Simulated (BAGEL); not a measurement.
**C3H4N2 (imidazole) at B3LYP/def2-SVP (density fitting with cc-pvqz-jkfit)**

What is the energy change on altering one bond length of C3H4N2 (imidazole) at B3LYP/def2-SVP (density fitting with cc-pvqz-jkfit)? 

The calculation is run with BAGEL 1.2.2.

**1. The system as given**

C3H4N2: 9 atoms, total charge 0, spin state singlet. SMILES: `c1c[nH]cn1`. The shape is that of a PBE0-D4/def2-TZVP optimisation.

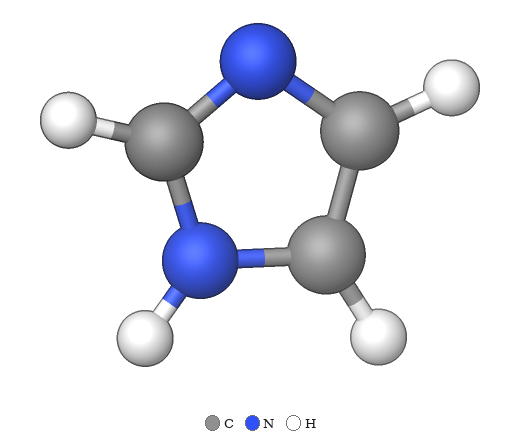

The structure, seen from a chosen angle (carbon grey, nitrogen blue, hydrogen white).

**2. A single-point energy at B3LYP/def2-SVP (density fitting with cc-pvqz-jkfit)**

Contents of job.json:

```json
{ "bagel" : [

{
  "title" : "molecule",
  "basis" : "svp",
  "df_basis" : "cc-pvqz-jkfit",
  "angstrom" : true,
  "geometry" : [
    { "atom" : "C", "xyz" : [    0.001410,    1.139060,   -0.466270 ] },
    { "atom" : "C", "xyz" : [    0.708380,   -0.004470,   -0.704160 ] },
    { "atom" : "N", "xyz" : [    0.203350,   -0.924240,    0.174540 ] },
    { "atom" : "C", "xyz" : [   -0.767960,   -0.307830,    0.891010 ] },
    { "atom" : "N", "xyz" : [   -0.915140,    0.938890,    0.528890 ] },
    { "atom" : "H", "xyz" : [    0.102920,    2.094350,   -0.957320 ] },
    { "atom" : "H", "xyz" : [    1.499340,   -0.241150,   -1.395890 ] },
    { "atom" : "H", "xyz" : [    0.499250,   -1.879370,    0.269450 ] },
    { "atom" : "H", "xyz" : [   -1.331530,   -0.815240,    1.659740 ] }
  ]
},
{
  "title" : "ks",
  "xc_func" : "b3lyp",
  "charge" : 0
},
{
  "title" : "print",
  "file" : "orbitals.molden",
  "orbitals" : true
}

]}
```

Run with:

```
$ BAGEL_NUM_THREADS=1 BAGEL job.json > job.out
```

The log of the run:

```text
* using 1 threads per process

  ===============================================================
  ===============================================================

  *** Geometry ***

  { "atom" : "C", "xyz" : [      0.002665,      2.152511,     -0.881123 ] },
  { "atom" : "C", "xyz" : [      1.338644,     -0.008447,     -1.330670 ] },
  { "atom" : "N", "xyz" : [      0.384276,     -1.746560,      0.329833 ] },
  { "atom" : "C", "xyz" : [     -1.451234,     -0.581714,      1.683765 ] },
  { "atom" : "N", "xyz" : [     -1.729364,      1.774245,      0.999457 ] },
  { "atom" : "H", "xyz" : [      0.194491,      3.957748,     -1.809073 ] },
  { "atom" : "H", "xyz" : [      2.833342,     -0.455707,     -2.637850 ] },
  { "atom" : "H", "xyz" : [      0.943446,     -3.551495,      0.509187 ] },
  { "atom" : "H", "xyz" : [     -2.516227,     -1.540580,      3.136454 ] },

  Number of auxiliary basis functions:      734

  Since a DF basis is specified, we compute 2- and 3-index integrals:
    o Being stored without compression. Storage requirement is 0.048 GB

  Number of basis functions:       90
  Number of electrons      :       36

    * METHOD: MOLECULE                             0.58

  *** Kohn-Sham DFT ***

    * Removing 18175 points whose weight is below 1.00e-10
    * Grid points: 115979

  === Nuclear Repulsion ===
   164.1204521348

       - DIIS with orbital gradients will be used.

  === KS iteration (b3lyp / svp) ===
      0       -192.05567872          0.15976907           0.39
      1       -178.32207124          0.18403693           0.39
      2       -184.52011780          0.19801501           0.39
      3       -222.37080915          0.08264431           0.39
      4       -222.09956522          0.08638448           0.38
      5       -225.79661650          0.02190891           0.39
      6       -225.93484647          0.01430450           0.39
      7       -226.00631041          0.00962221           0.39
      8       -226.04643083          0.00373078           0.39
      9       -226.05337437          0.00080510           0.39
     10       -226.05364758          0.00036335           0.39
     11       -226.05371803          0.00007648           0.39
     12       -226.05372043          0.00001618           0.39
     13       -226.05372055          0.00000801           0.39
     14       -226.05372056          0.00000667           0.40
     15       -226.05372058          0.00000108           0.40
     16       -226.05372058          0.00000038           0.40
     17       -226.05372058          0.00000024           0.39
     18       -226.05372058          0.00000006           0.39
     19       -226.05372058          0.00000002           0.40
     20       -226.05372058          0.00000001           0.39
    * SCF iteration converged.

    * Permanent dipole moment:
           (   -0.708777,     1.277389,     0.185073) a.u.

    * METHOD: KS                                   8.89

    * METHOD: PRINT                                0.02

  ===============================================================
```

Run time: 9.9 s. Hardware: 1 thread of Arm Neoverse V1, shared host; peak memory 0.49 GiB.

**3. The distorted shape, same level**

Contents of input.json:

```json
{ "bagel": [

{
  "title": "molecule",
  "basis": "svp",
  "df_basis": "cc-pvqz-jkfit",
  "angstrom": true,
  "geometry": [
    { "atom": "C", "xyz": [      -0.235864,       1.210060,      -0.258763 ] },
    { "atom": "C", "xyz": [       0.471106,       0.066530,      -0.496653 ] },
    { "atom": "N", "xyz": [      -0.033924,      -0.853240,       0.382047 ] },
    { "atom": "C", "xyz": [      -1.005234,      -0.236830,       1.098517 ] },
    { "atom": "N", "xyz": [      -1.152414,       1.009890,       0.736397 ] },
    { "atom": "H", "xyz": [      -0.134354,       2.165350,      -0.749813 ] },
    { "atom": "H", "xyz": [       1.499340,      -0.241150,      -1.395890 ] },
    { "atom": "H", "xyz": [       0.261976,      -1.808370,       0.476957 ] },
    { "atom": "H", "xyz": [      -1.568804,      -0.744240,       1.867247 ] }
  ]
},

{
  "title": "ks",
  "xc_func": "b3lyp"
},

{
  "title": "print",
  "file": "orbitals.molden",
  "orbitals": true
}

]}
```

Run with:

```
$ BAGEL_NUM_THREADS=1 BAGEL input.json > input.out
```

The log of the run:

```text
* using 1 threads per process

  ===============================================================
  ===============================================================

  *** Geometry ***

  { "atom" : "C", "xyz" : [     -0.445718,      2.286682,     -0.488991 ] },
  { "atom" : "C", "xyz" : [      0.890261,      0.125723,     -0.938538 ] },
  { "atom" : "N", "xyz" : [     -0.064107,     -1.612390,      0.721964 ] },
  { "atom" : "C", "xyz" : [     -1.899617,     -0.447544,      2.075896 ] },
  { "atom" : "N", "xyz" : [     -2.177747,      1.908416,      1.391589 ] },
  { "atom" : "H", "xyz" : [     -0.253892,      4.091918,     -1.416941 ] },
  { "atom" : "H", "xyz" : [      2.833342,     -0.455707,     -2.637850 ] },
  { "atom" : "H", "xyz" : [      0.495063,     -3.417324,      0.901318 ] },
  { "atom" : "H", "xyz" : [     -2.964610,     -1.406410,      3.528585 ] },

  Number of auxiliary basis functions:      734

  Since a DF basis is specified, we compute 2- and 3-index integrals:
    o Being stored without compression. Storage requirement is 0.048 GB

  Number of basis functions:       90
  Number of electrons      :       36

    * METHOD: MOLECULE                             0.59

  *** Kohn-Sham DFT ***

    * Removing 17795 points whose weight is below 1.00e-10
    * Grid points: 116359

  === Nuclear Repulsion ===
   162.8540276498

       - DIIS with orbital gradients will be used.

  === KS iteration (b3lyp / svp) ===
      0       -192.20318393          0.15872810           0.40
      1       -178.07771074          0.17739974           0.39
      2       -185.27431709          0.19880175           0.39
      3       -221.27255753          0.08241008           0.40
      4       -217.79759280          0.10871479           0.38
      5       -225.43660944          0.03199217           0.38
      6       -225.77602906          0.02028451           0.38
      7       -225.87992689          0.01679039           0.38
      8       -226.00123647          0.00524977           0.38
      9       -226.01348107          0.00195544           0.38
     10       -226.01553362          0.00035726           0.39
     11       -226.01559613          0.00012121           0.38
     12       -226.01560414          0.00001943           0.38
     13       -226.01560431          0.00000585           0.38
     14       -226.01560432          0.00000347           0.38
     15       -226.01560433          0.00000106           0.38
     16       -226.01560433          0.00000050           0.39
     17       -226.01560433          0.00000021           0.39
     18       -226.01560433          0.00000006           0.39
     19       -226.01560433          0.00000004           0.39
     20       -226.01560433          0.00000002           0.39
     21       -226.01560433          0.00000000           0.39
    * SCF iteration converged.

    * Permanent dipole moment:
           (   -0.675309,     1.269823,     0.154802) a.u.

    * METHOD: KS                                   9.13

    * METHOD: PRINT                                0.02

  ===============================================================
```

It took 9.9 s on 1 thread of Arm Neoverse V1, shared host; peak memory 0.49 GiB.

**4. Results**

At B3LYP/def2-SVP (density fitting with cc-pvqz-jkfit):

```
                                                         quantity          value
                                        first shape: total energy  -226.05372 Eh
                                       first shape: dipole moment         3.74 D
                                         first shape: HOMO energy       -6.37 eV
                                         first shape: LUMO energy        0.73 eV
                                       first shape: HOMO–LUMO gap        7.10 eV
                                    distorted shape: total energy  -226.01560 Eh
                                   distorted shape: dipole moment         3.68 D
                                     distorted shape: HOMO energy       -6.41 eV
                                     distorted shape: LUMO energy        0.44 eV
                                   distorted shape: HOMO–LUMO gap        6.85 eV
energy change with the C2–H7 bond stretched from 1.077 to 1.400 Å       1.037 eV
```

With the C2–H7 bond stretched from 1.077 to 1.400 Å the energy rises by 1.04 eV (24 kcal/mol). The first shape isn't relaxed at this level, so the change isn't measured from a minimum.
